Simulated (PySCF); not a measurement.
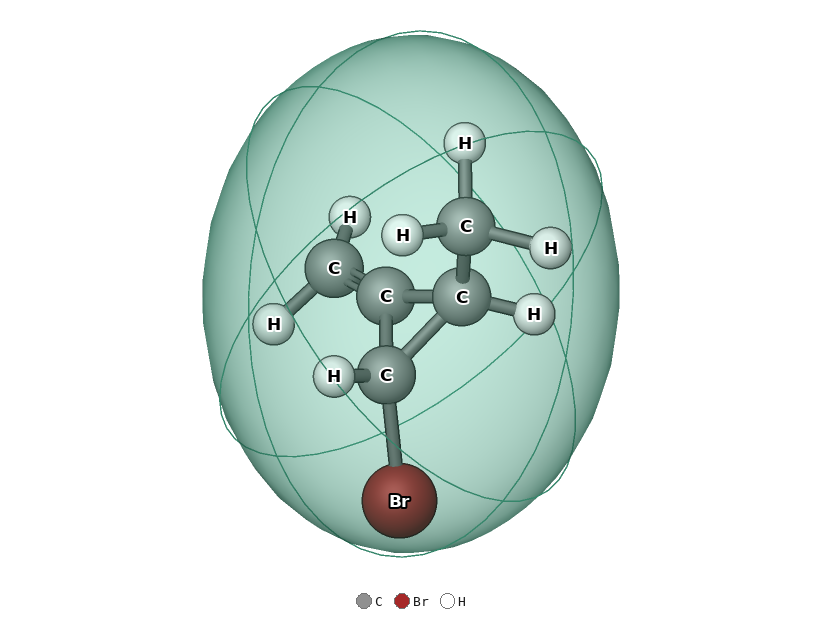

The ellipsoid shows the static dipole polarisability: its half-axes are proportional to the principal values. Geometry: a distorted geometry made from a computed GFN2-xTB structure, not a minimum. Computed with ωB97X-D/def2-SVPD (PySCF 2.14.0).

> How large and how anisotropic is the polarisability?

Principal values 64.9, 96.1, 99.5 bohr³; mean 86.8 bohr³ (12.86 Å³); anisotropy 33.0 bohr³, so the longest axis is 1.53 times the shortest.

Timing: the TDDFT wB97X-D/def2-SVPD run behind this (13 atoms in its input) needed 32 s of wall time on one thread (processor not recorded).
